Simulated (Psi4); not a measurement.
**Run report: C$_{2}$, property calculation**

System: C$_{2}$, SMILES [C]#[C].
Method: PBE0/cc-pCVDZ, RKS (Psi4 1.11).

The geometry comes from this level: GFN2-xTB.

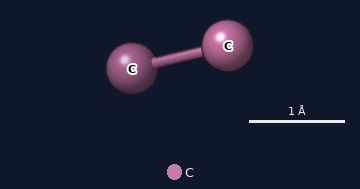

Fig. 1: The structure (ball-and-stick view, seen at an oblique angle). Bond lengths as drawn: C–C 1.16 Å.

The input (calc.dat)
```
memory 1.6 GB

molecule system {
  0 1
  C      0.000000     0.000000     0.000000
  C      0.000000     0.000000     1.160760
  units angstrom
  symmetry c1
}

set {
  reference            rks
  puream               true
  scf_type             pk
  dft_radial_points    99
  dft_spherical_points 590
}

E, wfn = energy('pbe0/cc-pCVDZ', return_wfn=True)
oeprop(wfn, 'DIPOLE', 'QUADRUPOLE', 'MULLIKEN_CHARGES', 'LOWDIN_CHARGES', title='PBE0')
```

Command:
```bash
psi4 calc.dat calc.out -n 1
```

Output
```
Psi4 1.11 release

   => Loading Basis Set <=

    Name: CC-PCVDZ
    Role: ORBITAL
    Keyword: BASIS

         ---------------------------------------------------------
                                   SCF
                              RKS Reference
                        1 Threads,   1525 MiB Core
         ---------------------------------------------------------

  ==> Geometry <==

    Molecular point group: c1
    Full point group: D_inf_h

    Geometry (in Angstrom), charge = 0, multiplicity = 1:

       Center              X                  Y                   Z               Mass
    ------------   -----------------  -----------------  -----------------  -----------------
         C            0.000000000000     0.000000000000    -0.580380000000    12.000000000000
         C            0.000000000000     0.000000000000     0.580380000000    12.000000000000

  Running in c1 symmetry.

  Rotational constants: A = ************  B =      2.08526  C =      2.08526 [cm^-1]
  Rotational constants: A = ************  B =  62514.54597  C =  62514.54597 [MHz]
  Nuclear repulsion =   16.411988338778041

  Charge       = 0
  Multiplicity = 1
  Electrons    = 12
  Nalpha       = 6
  Nbeta        = 6

  ==> Algorithm <==

  SCF Algorithm Type is PK.
  DIIS enabled.
  MOM disabled.
  Fractional occupation disabled.
  Guess Type is SAD.
  Energy threshold   = 1.00e-06
  Density threshold  = 1.00e-06
  Integral threshold = 1.00e-12

  ==> Primary Basis <==

  Basis Set: CC-PCVDZ
    Blend: CC-PCVDZ
    Number of shells: 16
    Number of basis functions: 36
    Number of Cartesian functions: 38
    Spherical Harmonics?: true
    Max angular momentum: 2

  ==> DFT Potential <==

   => LibXC <=

    Version 7.1.2

   => Composite Functional: PBE0 <=

    PBE0 Hyb-GGA Exchange-Correlation Functional

    Deriv               =              1
    GGA                 =           TRUE
    Meta                =          FALSE

    Exchange Hybrid     =           TRUE
    MP2 Hybrid          =          FALSE

   => Exchange Functionals <=

    0.7500   Perdew, Burke & Ernzerhof

   => Exact (HF) Exchange <=

    0.2500               HF

   => Correlation Functionals <=

    1.0000   Perdew, Burke & Ernzerhof

   => LibXC Density Thresholds  <==

    XC_HYB_GGA_XC_PBEH:  1.00E-15

   => Molecular Quadrature <=

    Radial Scheme          =       TREUTLER
    Pruning Scheme         =           NONE
    Nuclear Scheme         =       TREUTLER

    Blocking Scheme        =         OCTREE
    BS radius alpha        =              1
    Pruning alpha          =              1
    Radial Points          =             99
    Spherical Points       =            590
    Total Points           =         109656
    Total Blocks           =            900
    Max Points             =            255
    Max Functions          =             36
    Weights Tolerance      =       1.00E-15

  ==> Integral Setup <==

  Using in-core PK algorithm.
   Calculation information:
      Number of atoms:                   2
      Number of AO shells:              16
      Number of primitives:             48
      Number of atomic orbitals:        38
      Number of basis functions:        36

      Integral cutoff                 1.00e-12
      Number of threads:                 1

  Performing in-core PK
  Using 444222 doubles for integral storage.
  We computed 9177 shell quartets total.
  Whereas there are 9316 unique shell quartets.

  ==> DiskJK: Disk-Based J/K Matrices <==

    J tasked:                  Yes
    K tasked:                  Yes
    wK tasked:                  No
    Memory [MiB]:             1042
    Schwarz Cutoff:          1E-12

  Cached 100.0% of DFT collocation blocks in 0.100 [GiB].

  Minimum eigenvalue in the overlap matrix is 3.7569587923E-03.
  Reciprocal condition number of the overlap matrix is 1.1468475392E-03.
    Using symmetric orthogonalization.

  ==> Pre-Iterations <==

  SCF Guess: Superposition of Atomic Densities via on-the-fly atomic UHF (no occupation information).

   -------------------------
    Irrep   Nso     Nmo
   -------------------------
     A         36      36
   -------------------------
    Total      36      36
   -------------------------

  ==> Iterations <==

                        Total Energy        Delta E     RMS |[F,P]|

   @RKS iter SAD:   -75.33159416526159   -7.53316e+01   0.00000e+00
   @RKS iter   1:   -75.68794308825971   -3.56349e-01   1.03872e-02 DIIS/ADIIS
   @RKS iter   2:   -75.72724487817513   -3.93018e-02   7.74943e-03 DIIS/ADIIS
   @RKS iter   3:   -75.76956141635500   -4.23165e-02   1.85798e-04 DIIS/ADIIS
   @RKS iter   4:   -75.76958929780622   -2.78815e-05   2.36291e-05 DIIS
   @RKS iter   5:   -75.76958970759331   -4.09787e-07   1.72884e-06 DIIS
   @RKS iter   6:   -75.76958970984745   -2.25414e-09   8.42946e-08 DIIS
  Energy and wave function converged.

  ==> Post-Iterations <==

   Electrons on quadrature grid:
      Ntotal   =   11.9999999696 ; deviation = -3.037e-08

    Orbital Energies [Eh]
    ---------------------

    Doubly Occupied:

       1A    -10.324977     2A    -10.321672     3A     -0.834874
       4A     -0.401832     5A     -0.352028     6A     -0.352028

    Virtual:

       7A     -0.250093     8A      0.045945     9A      0.045945
      10A      0.290508    11A      0.412043    12A      0.446953
      13A      0.446953    14A      0.519038    15A      0.585626
      16A      0.585626    17A      0.738067    18A      0.991963
      19A      0.991963    20A      1.035686    21A      1.174300
      22A      1.174300    23A      1.412084    24A      1.412084
      25A      1.731035    26A      1.881853    27A      1.881853
      28A      2.214234    29A     18.222221    30A     18.797697
      31A     21.384889    32A     21.448883    33A     21.448883
      34A     21.879504    35A     21.879504    36A     23.931023

    Final Occupation by Irrep:
              A
    DOCC [     6 ]
    NA   [     6 ]
    NB   [     6 ]

  @RKS Final Energy:   -75.76958970984745

   => Energetics <=

    Nuclear Repulsion Energy =             16.4119883387780412
    One-Electron Energy =                -133.4542411865855343
    Two-Electron Energy =                  49.2744269534210559
    DFT Exchange-Correlation Energy =      -8.0017638154610182
    Empirical Dispersion Energy =           0.0000000000000000
    VV10 Nonlocal Energy =                  0.0000000000000000
    Total Energy =                        -75.7695897098474518

Computation Completed

Properties will be evaluated at   0.000000,   0.000000,   0.000000 [a0]

Properties computed using the SCF density matrix

 Multipole Moments:

 ------------------------------------------------------------------------------------
     Multipole            Electronic (a.u.)      Nuclear  (a.u.)        Total (a.u.)
 ------------------------------------------------------------------------------------

 L = 1.  Multiply by 2.5417464519 to convert [e a0] to [Debye]
 Dipole X            :          0.0000000            0.0000000            0.0000000
 Dipole Y            :         -0.0000000            0.0000000           -0.0000000
 Dipole Z            :         -0.0000000            0.0000000           -0.0000000
 Magnitude           :                                                    0.0000000

 ------------------------------------------------------------------------------------

	total time  =          1 seconds =       0.02 minutes

Properties will be evaluated at   0.000000,   0.000000,   0.000000 [a0]

Properties computed using the PBE0 density matrix

 Multipole Moments:

 ------------------------------------------------------------------------------------
     Multipole            Electronic (a.u.)      Nuclear  (a.u.)        Total (a.u.)
 ------------------------------------------------------------------------------------

 L = 1.  Multiply by 2.5417464519 to convert [e a0] to [Debye]
 Dipole X            :          0.0000000            0.0000000            0.0000000
 Dipole Y            :         -0.0000000            0.0000000           -0.0000000
 Dipole Z            :         -0.0000000            0.0000000           -0.0000000
 Magnitude           :                                                    0.0000000

 L = 2.  Multiply by 1.3450342976 to convert [e a0^2] to [Debye ang]
 Quadrupole XX       :         -8.7073468            0.0000000           -8.7073468
 Quadrupole XY       :          0.0000000            0.0000000            0.0000000
 Quadrupole XZ       :         -0.0000000            0.0000000           -0.0000000
 Quadrupole YY       :         -8.7073468            0.0000000           -8.7073468
 Quadrupole YZ       :          0.0000000            0.0000000            0.0000000
 Quadrupole ZZ       :        -21.0731320           14.4345702           -6.6385618
 Traceless XX        :          4.1219284           -4.8115234           -0.6895950
 Traceless YY        :          4.1219284           -4.8115234           -0.6895950
 Traceless ZZ        :         -8.2438568            9.6230468            1.3791900

 ------------------------------------------------------------------------------------
  Mulliken Charges: (a.u.)
   Center  Symbol    Alpha    Beta     Spin     Total
       1     C     3.00000  3.00000  0.00000  0.00000
       2     C     3.00000  3.00000  0.00000 -0.00000

   Total alpha =  6.00000, Total beta =  6.00000, Total charge = -0.00000

  Lowdin Charges: (a.u.)
   Center  Symbol    Alpha    Beta     Spin     Total
       1     C     3.00000  3.00000  0.00000  0.00000
       2     C     3.00000  3.00000  0.00000 -0.00000

  Total alpha =  6.00000, Total beta =  6.00000, Total charge = -0.00000

    Psi4 run time: 0:00:01.10
```

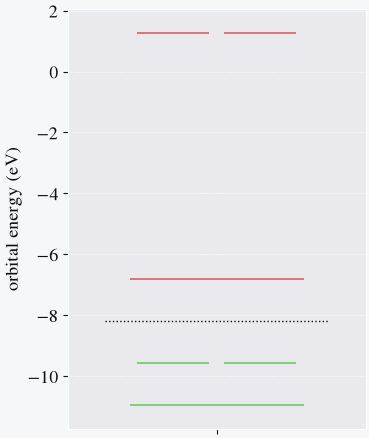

Fig. 2: Orbital energies near the frontier; the dotted line parts filled from empty levels, and levels within 0.02 eV of each other stand side by side. Highest filled −9.58 eV, lowest empty −6.81 eV, 2.77 eV apart.

Summary

- outcome: converged
- total energy: −75.769590 hartree
- basis functions: 36
- HOMO: −9.58 eV
- LUMO: −6.81 eV
- dipole moment: 0.00 D
- hardware: 1 thread of AMD EPYC (Zen 5), 16 GiB of memory available, shared host
- wall time: 1.8 s
- peak memory: 0.32 GiB
